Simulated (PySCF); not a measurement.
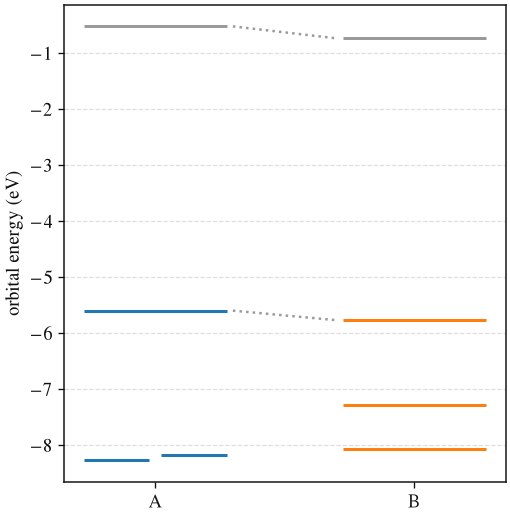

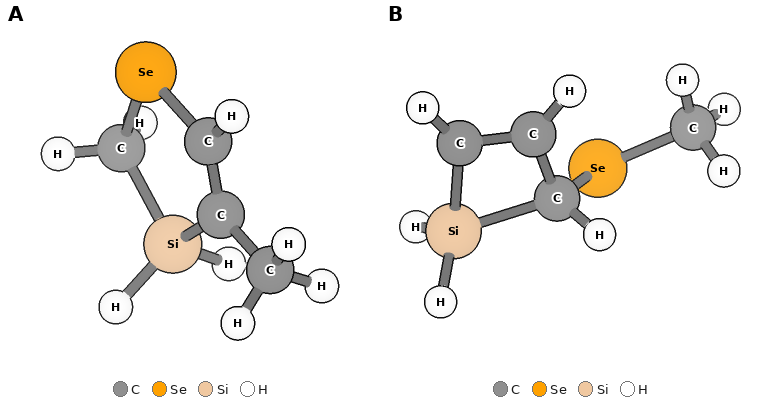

Related molecules: A is C₄H₈SeSi, SMILES CC1=C[Se]C[SiH2]1; B is C₄H₈SeSi, SMILES C[Se][C@H]1C=C[SiH2]1. Frontier orbital energies, B3LYP/def2-SVPD in PySCF 2.14.0, at a GFN2-xTB geometry (no frequency check); drawn are at most three filled levels and, in grey, the LUMO with any level within 0.03 eV of it; dotted lines join the HOMOs and the LUMOs.

Q: What does the change do to the frontier levels?

A: From A to B the HOMO falls by 0.17 eV and the LUMO falls by 0.21 eV, so the separation goes from 5.08 to 5.03 eV.

Caveats, for all or some of the runs: one conformer of a flexible molecule; spin-orbit coupling is left out, and with Se it can shift these levels and split any degenerate set; the tight-binding geometry is rougher than a DFT one and adds to the error.

Run times: of two timed runs behind this (TDDFT B3LYP/def2-SVPD; inputs of 14 atoms), the shorter took 38 s of wall time and the longer 45 s, on one thread of Arm Neoverse V2. The hosts were shared, so the times are rough.
